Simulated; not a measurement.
# Bands of 1T-SnS₂ 4 layers along high-symmetry lines in an electric field

1T-SnS₂ 4 layers, with a = 3.668 Å in the plane. Calculated with the PBE functional (a plane-wave cutoff of 420 eV and 18 × 18 × 1 k-points). The field stands at right angles to the layer. Each panel has its zero at its own valence-band top.

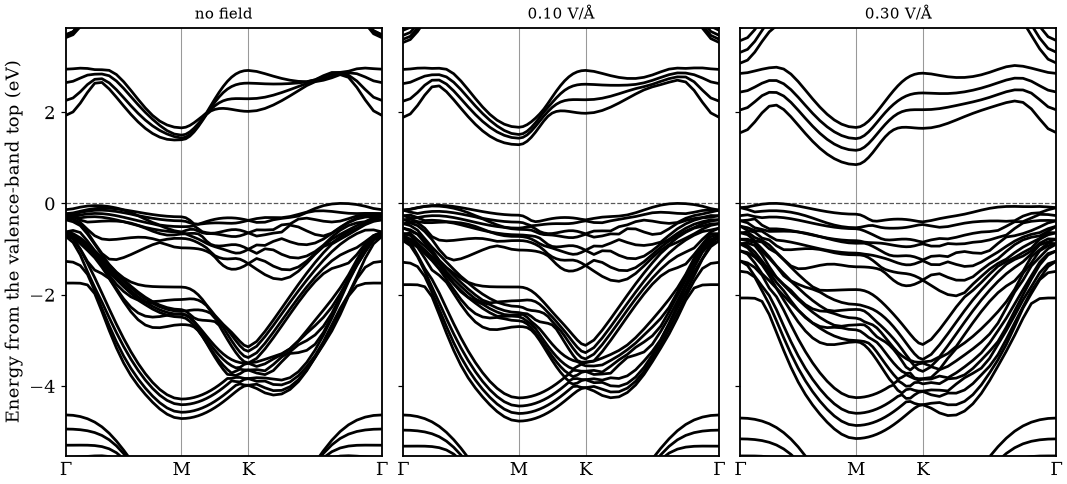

| field | gap on the path (eV) | smallest vertical gap (eV) | valence top | conduction bottom |
| --- | --- | --- | --- | --- |
| no field | 1.39 | 1.68 | between Γ and K (about 31 % of the way from Γ) | between M and Γ (about 6 % of the way from M) |
| 0.10 V/Å | 1.29 | 1.55 | between Γ and K (about 31 % of the way from Γ) | M |
| 0.30 V/Å | 0.85 | 1.09 | between Γ and M (about 31 % of the way from Γ) | M |

The gap on this path is largest with no field, 1.39 eV, and smallest with 0.30 V/Å, 0.85 eV. Gaps from PBE tend to fall short of measured ones, often by a third or more. Spin–orbit coupling is left out.

What the underlying runs cost (PBE-D3(BJ), SnS2, 12 atoms, k-mesh 18×18×1, cutoff 420 eV), all on 4 threads of Intel Xeon Platinum 8559C (Emerald Rapids), shared host:

| run | runs | wall time |
| --- | --- | --- |
| SCF, bands and DOS | 1 | 33 s |
| SCF and bands | 2 | 32 to 35 s each |
